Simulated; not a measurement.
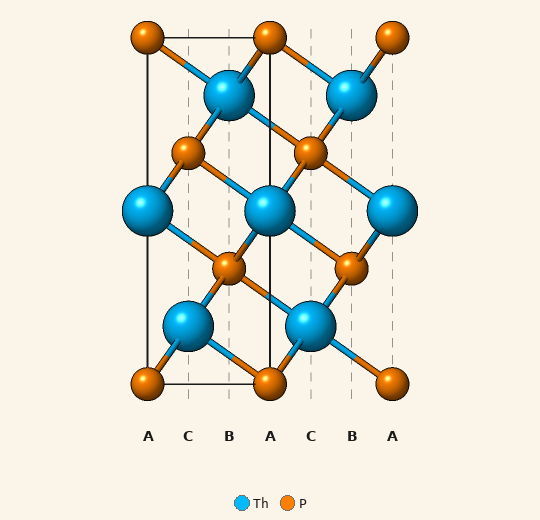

Projection along an edge of the hexagonal mesh, stacking direction [111] upwards. The dashed lines mark the three columns A (0, 0), B (1/3, 2/3) and C (2/3, 1/3). The box is the hexagonal cell of the face-centred cubic lattice. The sequence starts with the first layer at or above the cell's origin.

System ThP (space group Fm-3m, No. 225); source of the atomic positions: the input geometry of an electronic-structure calculation (not necessarily at equilibrium).

> Read off the stacking sequence over one period.

P(A) – Th(C) – P(B) – Th(A) – P(C) – Th(B) (six layers in 10.16 Å).

> How are the P layers alone stacked?

P layers alone: ABC, the cubic close-packed type.

> Which positions between or in the P layers do the other atoms fill?

Th: three octahedral sites, counted in one hexagonal cell.

Time and hardware: a run of the calculation behind this (2 atoms in its input) took 17 s of wall time on one thread (processor not recorded). The program was a development build.
